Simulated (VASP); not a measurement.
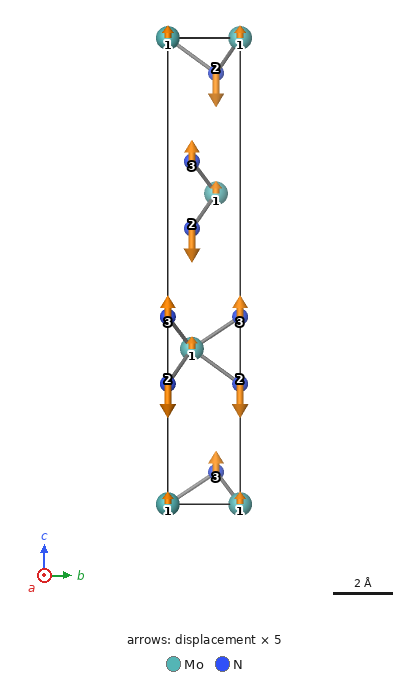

A relaxation of solid MoN2 (a generated structure, set up in R3m). The starting structure is drawn; orange arrows show the displacements (the part carried along by the change of the cell is left out), magnified 5 times.

Style: ball-and-stick. Shown: the conventional cell (3 times the calculation's cell), along the a axis. Lengths and directions refer to the drawn axes.

The run lets cell and atoms move.

Theory: VASP, Kohn-Sham DFT of a periodic cell, PBEsol, VASP PAW PBE potentials, recommended.

Input file:
```
ALGO     = Normal         # electronic algorithm
EDIFF    = 1E-7           # SCF threshold, eV
EDIFFG   = -0.002         # ionic threshold
ENCUT    = 520            # plane-wave cutoff, eV
GGA      = PS             # functional
IBRION   = 2              # ionic algorithm
ISIF     = 3              # what is computed and relaxed
ISMEAR   = 0              # smearing method
KPAR     = 4            
LASPH    = T              # aspherical terms in the spheres
LCHARG   = F              # write CHGCAR
LREAL    = F              # projectors in reciprocal space
LWAVE    = F              # write WAVECAR
NELM     = 60             # most SCF steps
NSW      = 80             # ionic steps
PREC     = Accurate       # precision mode
SIGMA    = 0.02           # smearing width, eV
```

Command:
```bash
cat potpaw_PBE.64/Mo_sv/POTCAR potpaw_PBE.64/N/POTCAR > POTCAR
mpirun -np 4 vasp_std > vasp.out
```

Q: Atoms of which element are displaced furthest, and by how much?

A: Nitrogen: up to 0.24 Å, against 0.09 Å for molybdenum.

Q: What did the optimiser do to the structure, and how much energy did it gain?

A: The energy falls by 0.393 eV per cell of the calculation in 68 geometry steps. Largest force component: 0.81 eV/Å at the start, 0.00049 eV/Å at the end. Pressure: 10.92 GPa at the start and 0.00 GPa at the end. N2 moves most relative to the cell: 0.24 Å along −c. By element the largest moves are N 0.24 Å, Mo 0.09 Å. Cell: a = b 2.854 → 3.067 Å (+7.5 %), c 15.938 → 11.482 Å (−28.0 %). Volume −16.8 %. Near-neighbour distances that change, for instance: Mo1–Mo1 2.854 → 3.067 Å, Mo1–N2 2.039 → 2.132 Å, Mo1–N3 1.978 → 1.964 Å. Among the angles between lasting bonds that change: N3–Mo1–N3 92.3° → 102.7°, Mo1–N3–Mo1 92.3° → 102.7°, N2–Mo1–N3 69.7° → 59.5°. The space group stays R3m (No. 160). At step 1 the optimiser overshot: the energy rose above the start, and later steps came back. The volume changes by over a tenth within one run on a fixed set of plane waves, so the end point should be relaxed again from the new cell.

The PBEsol cell relaxation behind this (3 atoms in its input) needed 70 min (wall time) on 4 MPI ranks of AMD EPYC 7R13 (Zen 3). The host was shared, so the time is rough.
